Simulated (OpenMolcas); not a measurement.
**AlBH3F (SMILES F[BH][AlH2]): CCSD(T)/pcseg-0 (RICD fitting, electric field -0.005 a.u., field axis x)**

Aim: the energy change on altering one bond length of AlBH3F at CCSD(T)/pcseg-0 (RICD fitting, electric field -0.005 a.u., field axis x), from 2 runs. 

The results are computed with OpenMolcas 26.06.

8 further runs of the same task are left out: 8 set aside as unsound or not needed.

## 1. Starting point

AlBH3F: 6 atoms, total charge 0, spin state singlet. SMILES: `F[BH][AlH2]`. Geometry: a GFN2-xTB relaxation, a rough one for these elements and not checked as a minimum.

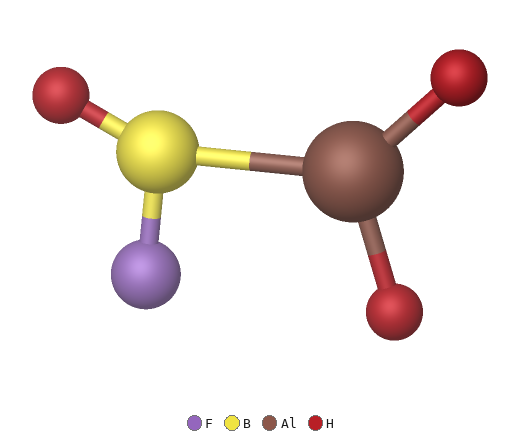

Viewed from a chosen angle; fluorine purple, boron yellow, aluminium brown, hydrogen red.

## 2. The energy at CCSD(T)/pcseg-0 (RICD fitting, electric field -0.005 a.u., field axis x)

The input, run.input:

```
>>> EXPORT MOLCAS_PRINT=2

&GATEWAY
  BasLib
  $CurrDir
  Coord
  6
  angstrom
  F        0.048010      -1.382470      -0.882240
  B       -0.890070      -0.677830      -0.240050
  Al       0.498880       0.763420       0.377100
  H       -1.966660      -1.160180      -0.319100
  H        1.922370       0.387970      -0.149060
  H        0.387480       2.069090       1.213350
  Basis
  pcseg-0
  Group
  NoSym
  RICD
  aCD

&SEWARD

&FFPT
  Dipole
  X 0.005

&SCF
  PrOrbitals
  1

&CHCC
  Frozen
  7

&CHT3
  Frozen
  7
```

The basis set pcseg-0 is read from a file made from the Basis Set Exchange's data (not shown).

Launch:

```
$ export MOLCAS_MEM=1860
$ pymolcas run.input > run.log
```

Output:

```text
--- Start Module: gateway ---
[...]
--- Stop Module: gateway /rc=_RC_ALL_IS_WELL_ ---
[...]
      Basis functions           37
[...]
       Convergence after  10 Iterations
[...]
::    Total SCF energy                               -367.0870239318
[...]
      Total spin, S                                     0.0000000000
[...]
      Total electronic charge=   30.000000
      Total            charge=   -0.000000
[...]
      Dipole Moment (debye):
      Origin of the operator (angstrom)=    0.0820   -0.1970   -0.1413
                   X= -1.9784E+00               Y=  2.6059E-01               Z=  5.2760E-01           Total=  2.0641E+00
      Quadrupole Moment (debye*angstrom):
[...]
--- Start Module: chcc ---
[...]
--- Stop Module: chcc /rc=_RC_ALL_IS_WELL_ ---
--- Start Module: cht3 ---
[...]
--- Stop Module: cht3 /rc=_RC_ALL_IS_WELL_ ---
[...]
```

Wall time 2.5 s (1 thread of Arm Neoverse V2, shared host).

## 3. The distorted shape at the same level

The input, run.inp:

```
* AlBFH3 CCSD(T)

&GATEWAY
  BasLib=$CurrDir
  Coord
  6
  angstrom
  F        0.036873      -1.251938      -0.798638
  B       -0.901207      -0.547298      -0.156448
  Al       0.487743       0.893952       0.460702
  H       -1.977797      -1.029648      -0.235498
  H        1.911233       0.518502      -0.065458
  H        0.387480       2.069090       1.213350
  Basis=pcseg-0
  Group=NoSym
  RICD
  aCD

&SEWARD

&FFPT
  Dipole
  X 0.005

&SCF
  PrOrbitals=1

&CHCC
  Frozen=7

&CHT3
  Frozen=7
```

The basis set pcseg-0 is read from a file made from the Basis Set Exchange's data (not shown).

Launch:

```
$ export MOLCAS_MEM=1860
$ pymolcas run.inp > run.log
```

Output:

```text
--- Start Module: gateway ---
[...]
--- Stop Module: gateway /rc=_RC_ALL_IS_WELL_ ---
[...]
      Basis functions           37
[...]
       Convergence after  10 Iterations
[...]
::    Total SCF energy                               -367.0765257479
[...]
      Total spin, S                                     0.0000000000
[...]
      Total electronic charge=   30.000000
      Total            charge=   -0.000000
[...]
      Dipole Moment (debye):
      Origin of the operator (angstrom)=    0.0710   -0.0686   -0.0591
                   X= -1.9748E+00               Y=  5.7245E-01               Z=  7.2209E-01           Total=  2.1792E+00
      Quadrupole Moment (debye*angstrom):
[...]
--- Start Module: chcc ---
[...]
--- Stop Module: chcc /rc=_RC_ALL_IS_WELL_ ---
--- Start Module: cht3 ---
[...]
--- Stop Module: cht3 /rc=_RC_ALL_IS_WELL_ ---
[...]
```

It took 2.3 s on 1 thread of Arm Neoverse V2, shared host.

## 4. Summary of results

At CCSD(T)/pcseg-0 (RICD fitting, electric field -0.005 a.u., field axis x), 7 core orbitals frozen:

| quantity | value |
| --- | --- |
| first shape: total energy | -367.32410 Eh |
| first shape: dipole moment (mean-field density) | 2.06 D |
| first shape: HOMO–LUMO gap (Hartree–Fock orbitals) | 10.80 eV |
| first shape: correlation energy (7 core orbitals frozen) | -237.1 mEh |
| first shape: (T) correction | -4.50 mEh |
| distorted shape: total energy | -367.31237 Eh |
| distorted shape: dipole moment (mean-field density) | 2.18 D |
| distorted shape: HOMO–LUMO gap (Hartree–Fock orbitals) | 10.85 eV |
| distorted shape: correlation energy (7 core orbitals frozen) | -235.8 mEh |
| distorted shape: (T) correction | -4.43 mEh |
| energy change with the Al3–H6 bond shortened from 1.555 to 1.399 Å | 0.319 eV |

With the Al3–H6 bond shortened from 1.555 to 1.399 Å the energy rises by 0.32 eV (7.4 kcal/mol). The first shape isn't relaxed at this level, so the change isn't measured from a minimum. The triples (first shape) make up 1.9 % of the correlation energy. Mulliken charges (distorted shape) of the mean-field density run from -0.46 on F1 to +1.30 on Al3. The triples (distorted shape) make up 1.9 % of the correlation energy.
